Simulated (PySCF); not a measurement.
# NH3: NMR shifts at several levels of theory, part 2 of 2

PySCF 2.14.0. Atoms count from 0. Earlier steps stand in the parts before.

## Step 8: NMR shieldings: BP86/pcSseg-2

The job: settings as JSON, then the geometry in Å.

```
{"job": {"kind": "nmr", "xc": "BP86", "basis": "pcSseg-2", "pop": false}, "charge": 0, "multiplicity": 1}
N      0.004882    -0.004355     0.303073
H      0.078569    -0.931059    -0.115780
H     -0.849338     0.398106    -0.081591
H      0.765859     0.537376    -0.105697
```

Level: GIAO BP86/pcSseg-2 NMR shielding, non-relativistic, gas phase.

Output:

```text
coarse grid: 2928 points
cycle   1  E = -56.5377254987  dE = -6.509e-02  |g| = 4.740e-01  |ddm| = 1.069e+00
cycle   2  E = -56.4115819271  dE =  1.261e-01  |g| = 8.831e-01  |ddm| = 8.274e-01
cycle   3  E = -56.5873863941  dE = -1.758e-01  |g| = 2.101e-02  |ddm| = 5.681e-01
cycle   4  E = -56.5874849426  dE = -9.855e-05  |g| = 5.717e-03  |ddm| = 1.646e-02
cycle   5  E = -56.5874908779  dE = -5.935e-06  |g| = 8.814e-04  |ddm| = 7.010e-03
final grid: 27112 points
cycle   6  E = -56.5881370419  dE = -2.857e-05  |g| = 4.403e-03  |ddm| = 1.190e-02
cycle   7  E = -56.5881282428  dE =  8.799e-06  |g| = 7.817e-03  |ddm| = 5.196e-03
cycle   8  E = -56.5881407870  dE = -1.254e-05  |g| = 3.407e-04  |ddm| = 3.801e-03
cycle   9  E = -56.5881408078  dE = -2.082e-08  |g| = 3.362e-05  |ddm| = 3.390e-04
cycle  10  E = -56.5881408080  dE = -2.573e-10  |g| = 3.791e-06  |ddm| = 5.265e-05
converged SCF energy = -56.5881408080

GIAO shielding tensors (ppm)
atom      isotropic    diamagn.    paramagn.     s11        s22        s33       span
  0 N      259.231     314.901     -55.670    226.499    275.595    275.597     49.098
  1 H       31.665      31.401       0.264     26.179     26.945     41.872     15.692
  2 H       31.665      31.402       0.264     26.180     26.945     41.872     15.692
  3 H       31.665      31.402       0.264     26.179     26.945     41.871     15.692
```

Wall time 1.5 s (1 thread, shared host).

This run: δ N0 0.0, H1 -0.43 ppm (means over like atoms).

## Step 9: Nuclear shieldings: OPBE/pcSseg-2

The job: settings as JSON, then the geometry in Å.

```
{"job": {"kind": "nmr", "xc": "OPBE", "basis": "pcSseg-2", "pop": false}, "charge": 0, "multiplicity": 1}
N      0.004882    -0.004355     0.303073
H      0.078569    -0.931059    -0.115780
H     -0.849338     0.398106    -0.081591
H      0.765859     0.537376    -0.105697
```

Method: GIAO OPBE/pcSseg-2 NMR shielding, non-relativistic, gas phase.

Output:

```text
coarse grid: 2928 points
cycle   1  E = -56.5203292877  dE = -7.744e-02  |g| = 4.465e-01  |ddm| = 1.070e+00
cycle   2  E = -56.4173852124  dE =  1.029e-01  |g| = 8.001e-01  |ddm| = 8.257e-01
cycle   3  E = -56.5655416275  dE = -1.482e-01  |g| = 1.818e-02  |ddm| = 5.571e-01
cycle   4  E = -56.5655971486  dE = -5.552e-05  |g| = 5.551e-03  |ddm| = 2.583e-02
cycle   5  E = -56.5656026808  dE = -5.532e-06  |g| = 5.150e-04  |ddm| = 4.699e-03
final grid: 27112 points
cycle   6  E = -56.5624500322  dE = -5.767e-05  |g| = 7.175e-03  |ddm| = 1.782e-02
cycle   7  E = -56.5624301150  dE =  1.992e-05  |g| = 1.205e-02  |ddm| = 8.911e-03
cycle   8  E = -56.5624607057  dE = -3.059e-05  |g| = 4.880e-04  |ddm| = 6.289e-03
cycle   9  E = -56.5624607481  dE = -4.236e-08  |g| = 6.408e-05  |ddm| = 5.502e-04
cycle  10  E = -56.5624607489  dE = -8.542e-10  |g| = 5.123e-06  |ddm| = 8.351e-05
converged SCF energy = -56.5624607489

GIAO shielding tensors (ppm)
atom      isotropic    diamagn.    paramagn.     s11        s22        s33       span
  0 N      262.823     317.311     -54.488    230.439    279.014    279.017     48.578
  1 H       31.686      31.344       0.342     26.098     26.878     42.081     15.983
  2 H       31.686      31.344       0.341     26.098     26.878     42.081     15.983
  3 H       31.686      31.344       0.341     26.098     26.878     42.081     15.983
```

Wall time 1.7 s (1 thread, shared host).

Key values: δ N0 0.0, H1 -0.49 ppm (means over like atoms).

## Step 10: Nuclear shieldings: B97-D/pcSseg-2

The job: settings as JSON, then the geometry in Å.

```
{"job": {"kind": "nmr", "xc": "B97-D", "basis": "pcSseg-2", "pop": false}, "charge": 0, "multiplicity": 1}
N      0.004882    -0.004355     0.303073
H      0.078569    -0.931059    -0.115780
H     -0.849338     0.398106    -0.081591
H      0.765859     0.537376    -0.105697
```

Level: GIAO B97-D/pcSseg-2 NMR shielding, non-relativistic, gas phase.

Output:

```text
coarse grid: 2928 points
cycle   1  E = -56.5054284949  dE = -6.756e-02  |g| = 4.684e-01  |ddm| = 1.082e+00
cycle   2  E = -56.3875864819  dE =  1.178e-01  |g| = 8.554e-01  |ddm| = 8.234e-01
cycle   3  E = -56.5544368126  dE = -1.669e-01  |g| = 1.953e-02  |ddm| = 5.665e-01
cycle   4  E = -56.5545156990  dE = -7.889e-05  |g| = 5.623e-03  |ddm| = 2.113e-02
cycle   5  E = -56.5545215562  dE = -5.857e-06  |g| = 5.959e-04  |ddm| = 5.327e-03
final grid: 27112 points
cycle   6  E = -56.5530214942  dE = -3.116e-05  |g| = 4.125e-03  |ddm| = 1.507e-02
cycle   7  E = -56.5530147098  dE =  6.784e-06  |g| = 6.952e-03  |ddm| = 6.281e-03
cycle   8  E = -56.5530247134  dE = -1.000e-05  |g| = 3.602e-04  |ddm| = 3.806e-03
cycle   9  E = -56.5530247376  dE = -2.421e-08  |g| = 4.380e-05  |ddm| = 2.049e-04
cycle  10  E = -56.5530247380  dE = -4.124e-10  |g| = 5.125e-06  |ddm| = 6.354e-05
converged SCF energy = -56.5530247380

GIAO shielding tensors (ppm)
atom      isotropic    diamagn.    paramagn.     s11        s22        s33       span
  0 N      257.902     315.186     -57.284    225.342    274.180    274.183     48.841
  1 H       31.733      31.453       0.280     26.278     27.095     41.827     15.548
  2 H       31.733      31.454       0.280     26.278     27.095     41.827     15.548
  3 H       31.733      31.453       0.280     26.278     27.095     41.826     15.548
```

It took 1.7 s on 1 thread, shared host.

In short: δ N0 0.0, H1 -0.34 ppm (means over like atoms).

## Step 11: NMR shieldings: BHandHLYP/pcSseg-2

The job: settings as JSON, then the geometry in Å.

```
{"job": {"kind": "nmr", "xc": "BHandHLYP", "basis": "pcSseg-2", "pop": false}, "charge": 0, "multiplicity": 1}
N      0.004882    -0.004355     0.303073
H      0.078569    -0.931059    -0.115780
H     -0.849338     0.398106    -0.081591
H      0.765859     0.537376    -0.105697
```

Level: GIAO BHandHLYP/pcSseg-2 NMR shielding, non-relativistic, gas phase.

Output:

```text
coarse grid: 2928 points
cycle   1  E = -56.5244646976  dE = -1.276e-01  |g| = 3.099e-01  |ddm| = 1.071e+00
cycle   2  E = -56.5270434662  dE = -2.579e-03  |g| = 3.039e-01  |ddm| = 3.780e-01
cycle   3  E = -56.5458507121  dE = -1.881e-02  |g| = 2.018e-02  |ddm| = 1.718e-01
cycle   4  E = -56.5459295808  dE = -7.887e-05  |g| = 3.177e-03  |ddm| = 1.189e-02
cycle   5  E = -56.5459322276  dE = -2.647e-06  |g| = 3.117e-04  |ddm| = 2.595e-03
final grid: 27112 points
cycle   6  E = -56.5469947659  dE = -7.810e-06  |g| = 2.223e-03  |ddm| = 6.191e-03
cycle   7  E = -56.5469947427  dE =  2.325e-08  |g| = 2.289e-03  |ddm| = 1.994e-03
cycle   8  E = -56.5469957718  dE = -1.029e-06  |g| = 6.633e-05  |ddm| = 1.085e-03
cycle   9  E = -56.5469957742  dE = -2.414e-09  |g| = 1.718e-05  |ddm| = 8.166e-05
cycle  10  E = -56.5469957744  dE = -1.783e-10  |g| = 4.559e-06  |ddm| = 3.126e-05
converged SCF energy = -56.5469957744

GIAO shielding tensors (ppm)
atom      isotropic    diamagn.    paramagn.     s11        s22        s33       span
  0 N      259.777     313.282     -53.506    230.543    274.392    274.395     43.851
  1 H       31.454      31.225       0.229     25.766     26.595     42.001     16.236
  2 H       31.454      31.225       0.229     25.766     26.595     42.002     16.236
  3 H       31.454      31.225       0.229     25.766     26.595     42.001     16.236
```

Run time: 1.2 s. Hardware: 1 thread, shared host.

In short: δ N0 0.0, H1 -0.01 ppm (means over like atoms).

## Step 12: NMR shieldings: LC-wPBE/pcSseg-2

The job: settings as JSON, then the geometry in Å.

```
{"job": {"kind": "nmr", "xc": "LC-wPBE", "basis": "pcSseg-2", "pop": false}, "charge": 0, "multiplicity": 1}
N      0.004882    -0.004355     0.303073
H      0.078569    -0.931059    -0.115780
H     -0.849338     0.398106    -0.081591
H      0.765859     0.537376    -0.105697
```

Level: GIAO LC-wPBE/pcSseg-2 NMR shielding, non-relativistic, gas phase.

Output:

```text
coarse grid: 2928 points
cycle   1  E = -56.5297710546  dE = -1.490e-01  |g| = 3.241e-01  |ddm| = 1.072e+00
cycle   2  E = -56.5406558823  dE = -1.088e-02  |g| = 2.658e-01  |ddm| = 3.301e-01
cycle   3  E = -56.5536392614  dE = -1.298e-02  |g| = 2.447e-02  |ddm| = 1.246e-01
cycle   4  E = -56.5537576447  dE = -1.184e-04  |g| = 5.408e-03  |ddm| = 1.358e-02
cycle   5  E = -56.5537704896  dE = -1.284e-05  |g| = 8.249e-04  |ddm| = 7.246e-03
cycle   6  E = -56.5537710315  dE = -5.419e-07  |g| = 1.393e-04  |ddm| = 1.955e-03
final grid: 27112 points
cycle   7  E = -56.5549210097  dE = -2.758e-05  |g| = 4.660e-03  |ddm| = 8.923e-03
cycle   8  E = -56.5549219598  dE = -9.500e-07  |g| = 4.309e-03  |ddm| = 3.494e-03
cycle   9  E = -56.5549253741  dE = -3.414e-06  |g| = 1.650e-04  |ddm| = 1.819e-03
cycle  10  E = -56.5549253941  dE = -2.005e-08  |g| = 4.850e-05  |ddm| = 2.650e-04
cycle  11  E = -56.5549253969  dE = -2.724e-09  |g| = 1.474e-05  |ddm| = 1.350e-04
cycle  12  E = -56.5549253971  dE = -2.139e-10  |g| = 2.498e-06  |ddm| = 4.178e-05
converged SCF energy = -56.5549253971

GIAO shielding tensors (ppm)
atom      isotropic    diamagn.    paramagn.     s11        s22        s33       span
  0 N      264.067     313.802     -49.735    234.502    278.849    278.851     44.350
  1 H       31.460      31.237       0.223     25.715     26.586     42.079     16.364
  2 H       31.460      31.237       0.223     25.715     26.586     42.079     16.364
  3 H       31.460      31.236       0.223     25.715     26.586     42.079     16.364
```

It took 1.9 s on 1 thread, shared host.

Key values: δ N0 0.0, H1 -0.14 ppm (means over like atoms).

## Step 13: Run by run: NMR shifts

Isotropic shieldings (ppm), means over like atoms, with basis size and wall time:

| run | H1 | N0 | functions | time |
| --- | --- | --- | --- | --- |
| OPBE/pcSseg-1 | 31.77 | 264.1 | 32 | 0.6 s |
| B97-D/pcSseg-1 | 31.85 | 260.8 | 32 | 0.7 s |
| BHandHLYP/pcSseg-1 | 31.57 | 265.0 | 32 | 0.5 s |
| LC-wPBE/pcSseg-1 | 31.57 | 267.7 | 32 | 0.7 s |
| LDA/pcSseg-2 | 31.27 | 266.7 | 78 | 1.1 s |
| BLYP/pcSseg-2 | 31.73 | 257.5 | 78 | 1.4 s |
| BP86/pcSseg-2 | 31.67 | 259.2 | 78 | 1.5 s |
| OPBE/pcSseg-2 | 31.69 | 262.8 | 78 | 1.7 s |
| B97-D/pcSseg-2 | 31.73 | 257.9 | 78 | 1.7 s |
| BHandHLYP/pcSseg-2 | 31.45 | 259.8 | 78 | 1.2 s |
| LC-wPBE/pcSseg-2 | 31.46 | 264.1 | 78 | 1.9 s |

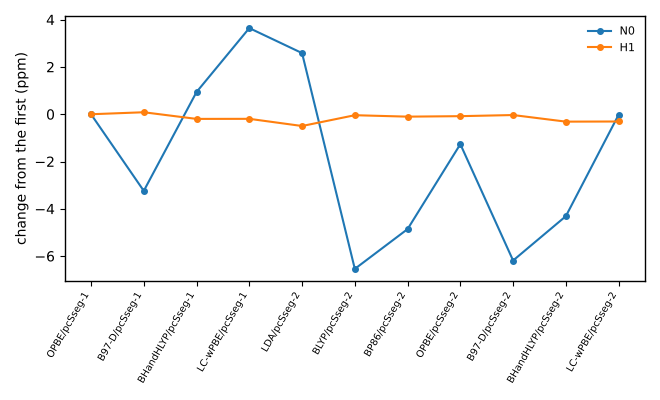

How the tabulated atoms move from run to run.

## Step 14: Outcome

What follows sums up all 2 parts.

```
                                                              quantity               value
1H shifts against TMS (OPBE/pcSseg-1, means over atoms taken as alike)           -0.54 ppm
                                       shieldings of N (OPBE/pcSseg-1)        N0 264.1 ppm
                                          range of the shielding of N0  257.5 to 267.7 ppm
```

**Reading.** Single values in the summary come from the first run of each kind that ended normally (OPBE/pcSseg-1), which need not be the best level. At OPBE/pcSseg-1: Shielding is most anisotropic at N0 (span 55 ppm, paramagnetic term -47 ppm). Across the 11 runs the shielding of N0 moves most, between 257.5 (BLYP/pcSseg-2) and 267.7 ppm (LC-wPBE/pcSseg-1).
